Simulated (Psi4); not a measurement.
## Single-point calculation, with input and output: AlH3

AlH3, SMILES [H][Al]([H])[H], computed with FNO-CCSD(T)/cc-pVTZ, RHF (Psi4 1.11).

The geometry was optimised with M06-2X/def2-SVP.

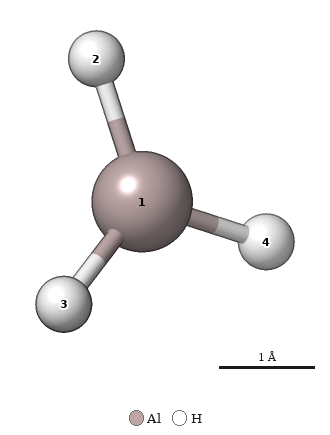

**Figure 1.** The input geometry (ball-and-stick view, seen at a tilt; atoms are numbered from 1 in the order of the input). Sticks mark near contacts.

**Results in brief**

| quantity | value |
| --- | --- |
| outcome | converged |
| total energy | −243.763320 hartree |
| SCF energy | −243.644298 hartree |
| MP2 energy | −243.738158 hartree |
| CCSD energy | −243.761755 hartree |
| correlation energy | −0.119022 hartree |
| (T) correction | −0.001565 hartree |
| basis functions | 76 |
| T1 diagnostic | 0.008 |
| HOMO of the SCF reference | −11.76 eV |
| LUMO of the SCF reference | 0.87 eV |
| hardware | 1 thread of Intel Xeon (Granite Rapids), 176 GiB of memory available, shared host |
| wall time | 5.7 s |
| peak memory | 0.44 GiB |

**The input (job.py)**
```python
import psi4

psi4.set_memory(1600000000)
psi4.set_num_threads(1)
psi4.core.set_output_file('output.dat', False)

molecule = psi4.geometry("""
Al    -0.00001890    -0.00003779     0.00002835
H      2.98263222    -0.05862875     0.02805676
H     -1.44011493     2.61256904    -0.03674006
H     -1.54249273    -2.55389683     0.00887415
units au
""")

psi4.set_options(dict(basis='cc-pVTZ', scf_type='pk', freeze_core=True))

e_tot = psi4.energy('fno-ccsd(t)')
print(f'total energy {e_tot:.8f} hartree = {e_tot * 27.211386:.5f} eV')
```

Run as:
```bash
python job.py
```

**What the program printed**
```
=> Loading Basis Set <=

    Name: CC-PVTZ
    Role: ORBITAL
    Keyword: BASIS

         ---------------------------------------------------------
                                   SCF
                              RHF Reference
                        1 Threads,   1525 MiB Core
         ---------------------------------------------------------

  ==> Geometry <==

    Molecular point group: c1
    Full point group: C1

    Geometry (in Bohr), charge = 0, multiplicity = 1:

       Center              X                  Y                   Z               Mass
    ------------   -----------------  -----------------  -----------------  -----------------
         AL          -0.000002729406    -0.000005267693    -0.000003553669    26.981538530000
         H            2.982648390594    -0.058596227693     0.028024856331     1.007825032230
         H           -1.440098759406     2.612601562307    -0.036771963669     1.007825032230
         H           -1.542476559406    -2.553864307693     0.008842246331     1.007825032230

  Running in c1 symmetry.

  Rotational constants: A =      4.47432  B =      4.47338  C =      2.23692 [cm^-1]
  Rotational constants: A = 134136.67035  B = 134108.47152  C =  67061.28474 [MHz]
  Nuclear repulsion =   13.652680998719426

  Charge       = 0
  Multiplicity = 1
  Electrons    = 16
  Nalpha       = 8
  Nbeta        = 8

  ==> Algorithm <==

  SCF Algorithm Type is PK.
  DIIS enabled.
  MOM disabled.
  Fractional occupation disabled.
  Guess Type is SAD.
  Energy threshold   = 1.00e-08
  Density threshold  = 1.00e-08
  Integral threshold = 1.00e-12

  ==> Primary Basis <==

  Basis Set: CC-PVTZ
    Blend: CC-PVTZ
    Number of shells: 30
    Number of basis functions: 76
    Number of Cartesian functions: 84
    Spherical Harmonics?: true
    Max angular momentum: 3

  ==> Integral Setup <==

  Using in-core PK algorithm.
   Calculation information:
      Number of atoms:                   4
      Number of AO shells:              30
      Number of primitives:             84
      Number of atomic orbitals:        84
      Number of basis functions:        76

      Integral cutoff                 1.00e-12
      Number of threads:                 1

  Performing in-core PK
  Using 8564402 doubles for integral storage.
  We computed 108157 shell quartets total.
  Whereas there are 108345 unique shell quartets.

  ==> DiskJK: Disk-Based J/K Matrices <==

    J tasked:                  Yes
    K tasked:                  Yes
    wK tasked:                  No
    Memory [MiB]:             1144
    Schwarz Cutoff:          1E-12

  Minimum eigenvalue in the overlap matrix is 3.3381407298E-03.
  Reciprocal condition number of the overlap matrix is 7.1374241325E-04.
    Using symmetric orthogonalization.

  ==> Pre-Iterations <==

  SCF Guess: Superposition of Atomic Densities via on-the-fly atomic UHF (no occupation information).

   -------------------------
    Irrep   Nso     Nmo
   -------------------------
     A         76      76
   -------------------------
    Total      76      76
   -------------------------

  ==> Iterations <==

                        Total Energy        Delta E     RMS |[F,P]|

   @RHF iter SAD:  -243.02199048758706   -2.43022e+02   0.00000e+00
   @RHF iter   1:  -243.63762555981353   -6.15635e-01   1.28878e-03 DIIS/ADIIS
   @RHF iter   2:  -243.64371750380963   -6.09194e-03   3.00148e-04 DIIS/ADIIS
   @RHF iter   3:  -243.64423092570559   -5.13422e-04   8.36757e-05 DIIS
   @RHF iter   4:  -243.64429684900614   -6.59233e-05   1.14100e-05 DIIS
   @RHF iter   5:  -243.64429820492626   -1.35592e-06   1.17635e-06 DIIS
   @RHF iter   6:  -243.64429821526821   -1.03419e-08   1.45922e-07 DIIS
   @RHF iter   7:  -243.64429821545809   -1.89885e-10   1.29005e-08 DIIS
   @RHF iter   8:  -243.64429821545914   -1.05160e-12   7.70039e-10 DIIS
  Energy and wave function converged.

  ==> Post-Iterations <==

    Orbital Energies [Eh]
    ---------------------

    Doubly Occupied:

       1A    -58.474903     2A     -4.890895     3A     -3.205765
       4A     -3.203247     5A     -3.203247     6A     -0.570284
       7A     -0.432142     8A     -0.432137

    Virtual:

       9A      0.032041    10A      0.132552    11A      0.132564
      12A      0.146481    13A      0.210052    14A      0.259623
      15A      0.259624    16A      0.270024    17A      0.270025
      18A      0.318174    19A      0.367699    20A      0.407123
      21A      0.407130    22A      0.515742    23A      0.627278
      24A      0.627294    25A      0.780038    26A      0.821231
      27A      0.821236    28A      0.831396    29A      0.899328
      30A      0.899332    31A      0.933877    32A      0.949790
      33A      0.949794    34A      1.058417    35A      1.058437
      36A      1.165946    37A      1.218852    38A      1.218936
      39A      1.238352    40A      1.311144    41A      1.311194
      42A      1.514344    43A      1.641234    44A      1.749924
      45A      1.749978    46A      2.337429    47A      2.384651
      48A      2.399296    49A      2.399327    50A      3.094579
      51A      3.094625    52A      3.160482    53A      3.481919
      54A      3.566787    55A      3.566820    56A      3.615259
      57A      3.615301    58A      3.658224    59A      3.724074
      60A      3.727070    61A      3.727137    62A      3.801798
      63A      3.801806    64A      3.871765    65A      4.081467
      66A      4.090564    67A      4.090636    68A      4.220718
      69A      4.279006    70A      4.279035    71A      4.311982
      72A      4.312073    73A      4.622110    74A      4.751475
      75A      4.859954    76A      4.859968

    Final Occupation by Irrep:
              A
    DOCC [     8 ]
    NA   [     8 ]
    NB   [     8 ]

  @RHF Final Energy:  -243.64429821545914

   => Energetics <=

    Nuclear Repulsion Energy =             13.6526809987194255
    One-Electron Energy =                -365.7687170773764365
    Two-Electron Energy =                 108.4717378631978875
    Total Energy =                       -243.6442982154591448

Computation Completed

Properties will be evaluated at   0.000000,   0.000000,   0.000000 [a0]

Properties computed using the SCF density matrix

 Multipole Moments:

 ------------------------------------------------------------------------------------
     Multipole            Electronic (a.u.)      Nuclear  (a.u.)        Total (a.u.)
 ------------------------------------------------------------------------------------

 L = 1.  Multiply by 2.5417464519 to convert [e a0] to [Debye]
 Dipole X            :         -0.0000646            0.0000376           -0.0000270
 Dipole Y            :         -0.0001324            0.0000725           -0.0000598
 Dipole Z            :         -0.0000874            0.0000489           -0.0000385
 Magnitude           :                                                    0.0000761

 ------------------------------------------------------------------------------------

	total time  =          2 seconds =       0.03 minutes
 MINTS: Wrapper to libmints.

   Calculation information:
      Number of threads:                 1
      Number of atoms:                   4
      Number of AO shells:              30
      Number of SO shells:              30
      Number of primitives:             84
      Number of atomic orbitals:        84
      Number of basis functions:        76

      Number of irreps:                  1
      Integral cutoff                 1.00e-12
      Number of functions per irrep: [  76 ]

 OEINTS: Overlap, kinetic, potential, dipole, and quadrupole integrals
         stored in file 35.

      Computing two-electron integrals...done
      Computed 4070120 non-zero two-electron integrals.
        Stored in file 33.

        *******************************************************
        *                                                     *
        *               Frozen Natural Orbitals               *
        *                                                     *
        *******************************************************

        ==> Transform (OV|OV) integrals <==

	Presorting SO-basis two-electron integrals.
	Sorting File: SO Ints (nn|nn) nbuckets = 1
	Constructing frozen core operators
	Starting first half-transformation.
	Sorting half-transformed integrals.
	First half integral transformation complete.
	Starting second half-transformation.
	Two-electron integral transformation complete.

        ==> Build MP2 amplitudes, OPDM, and NOs <==

        OS MP2 correlation energy:            -0.089190232064
        SS MP2 correlation energy:            -0.004669238816
        MP2 correlation energy:               -0.093859470881
      * MP2 total energy:                   -243.738157686340

        Cutoff for significant NO occupancy: 1.000e-06

        No. virtuals per irrep (original):  [  68 ]
        No. virtuals per irrep (truncated): [  68 ]

        Retaining 68 of 68 virtual orbitals.

	total time  =          0 seconds =       0.00 minutes

        ==> Transform all two-electron integrals <==

	Presorting SO-basis two-electron integrals.
	Sorting File: SO Ints (nn|nn) nbuckets = 1
	Constructing frozen core operators
	Starting first half-transformation.
	Sorting half-transformed integrals.
	First half integral transformation complete.
	Starting second half-transformation.
	Two-electron integral transformation complete.

	total time  =          1 seconds =       0.02 minutes

        **********************************************************
        *                                                        *
        *                   CCSD Integral Sort                   *
        *                                                        *
        **********************************************************

        CC integral sort will use                    251.94 mb

        Number of (ab|cd) temporary files:                2
        Number of (ab|ci) temporary files:                3
        Starting temporary file number:                 270

        Initial sort........done.

        Sort (IJ|KL)........done.
        Sort (IJ|KA) 1/2....done.
        Sort (IJ|KA) 2/2....done.
        Sort (IA|JB)........done.
        Sort (IJ|AB)........done.
        Sort (IA|BC) 1/3....done.
        Sort (IA|BC) 2/3....done.
        Sort (IA|BC) 3/3....done.
        Sort (AB|CD) 1/2....done.
        Sort (AB|CD) 2/2....done.

	total time  =          1 seconds =       0.02 minutes

        *****************************************************
        *                                                   *
        *                       CCSD                        *
        *                                                   *
        *****************************************************

  ==> Input parameters <==

        Freeze core orbitals?                 yes
        Use frozen natural orbitals?          yes
        r_convergence:                  1.000e-07
        e_convergence:                  1.000e-06
        Number of DIIS vectors:                 8
        Number of frozen core orbitals:         5
        Number of active occupied orbitals:     3
        Number of active virtual orbitals:     68
        Number of frozen virtual orbitals:      0

  ==> Memory <==

        available memory =                           1525.88 mb
        minimum memory requirements for CCSD =          1.03 mb
        (T) algorithm:                                  0.65 mb (low-memory)
        memory requirements for CCSD(T) =               0.65 mb

  ==> Define tiling <==

        v(ab,cd) diagrams will be evaluated in   1 blocks.
        v(ab,ci) diagrams will be evaluated in   1 blocks over ov2.
        v(ab,ci) diagrams will be evaluated in   1 blocks over ov.

  Allocate cpu memory (    43.02 mb).....done.
  Initialize cpu memory..................done.

  ==> MP4(SDQ) <==

        1st-order doubles amplitudes...............done.
        MP2 energy.................................done.
        MP3 energy.................................done.
        2nd-order singles and doubles amplitudes...done.
        MP4(SD)....................................done.
        MP4(Q).....................................done.

  Begin singles and doubles coupled cluster iterations

   Iter  DIIS          Energy       d(Energy)          |d(T)|     time
      0   0 1   -0.1154889204   -0.1154889204    0.0147037960        0
      1   1 1   -0.1167342156   -0.0012452952    0.0060438038        0
      2   2 1   -0.1175001362   -0.0007659206    0.0027016131        0
      3   3 1   -0.1174568241    0.0000433121    0.0004536465        0
      4   4 1   -0.1174549603    0.0000018638    0.0000875447        0
      5   5 1   -0.1174571812   -0.0000022209    0.0000271064        0
      6   6 1   -0.1174572224   -0.0000000412    0.0000046304        0
      7   7 1   -0.1174571107    0.0000001117    0.0000015430        0
      8   8 1   -0.1174571193   -0.0000000086    0.0000003303        0
      9   8 2   -0.1174571187    0.0000000005    0.0000000938        0

  CCSD iterations converged!

        T1 diagnostic:                         0.008145655938
        D1 diagnostic:                         0.014131848736

        OS MP2 FNO correction:                -0.000000000000
        SS MP2 FNO correction:                -0.000000000000
        MP2 FNO correction:                   -0.000000000000

        OS MP2 correlation energy:            -0.089190232064
        SS MP2 correlation energy:            -0.004669238816
        MP2 correlation energy:               -0.093859470881
      * MP2 total energy:                   -243.738157686340

        OS MP2.5 correlation energy:          -0.097888809784
        SS MP2.5 correlation energy:          -0.005096548693
        MP2.5 correlation energy:             -0.102985358477
      * MP2.5 total energy:                 -243.747283573936

        OS MP3 correlation energy:            -0.106587387504
        SS MP3 correlation energy:            -0.005523858570
        MP3 correlation energy:               -0.112111246074
      * MP3 total energy:                   -243.756409461533

        OS MP4(SDQ) correlation energy:       -0.110685129088
        SS MP4(SDQ) correlation energy:       -0.004283943316
        MP4(SDQ) correlation energy:          -0.116271093415
      * MP4(SDQ) total energy:              -243.760569308874

        OS CCSD correlation energy:           -0.111928732388
        SS CCSD correlation energy:           -0.005528386343
        CCSD correlation energy:              -0.117457118731
      * CCSD total energy:                  -243.761755334190

  Total time for CCSD iterations:        0.18 s (user)
                                         0.24 s (system)
                                            0 s (total)

  Time per iteration:                    0.02 s (user)
                                         0.02 s (system)
                                         0.00 s (total)

	total time  =          0 seconds =       0.00 minutes

        ==> Resort (ov|vv) integrals for low-memory (T) computation <==

        *******************************************************
        *                                                     *
        *                      CCSD(T)                        *
        *                                                     *
        *******************************************************

        Using low-memory algorithm.

        num_threads:                      1
        available memory:        1525.88 mb
        memory requirements:        0.65 mb

        Number of abc combinations: 54740

        Computing (T) correction...

        % complete  total time
              10.0         0 s
              20.0         1 s
              30.0         1 s
              40.0         1 s
              50.0         1 s
              60.0         1 s
              70.0         1 s
              80.0         1 s
              90.0         1 s

        (T) energy                            -0.001564960555

        CCSD(T) correlation energy            -0.119022079286
      * CCSD(T) total energy                -243.763320294746

	total time  =          1 seconds =       0.02 minutes
```

**Standard output**
```
total energy -243.76332029 hartree = -6633.13780 eV
```

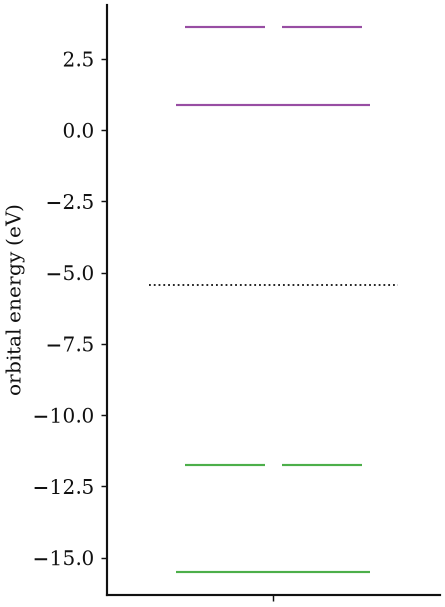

**Figure 2.** Orbital energies near the frontier (SCF reference); the dotted line parts filled from empty levels, and levels within 0.02 eV of each other stand side by side. Highest filled −11.76 eV, lowest empty 0.87 eV, 12.63 eV apart.
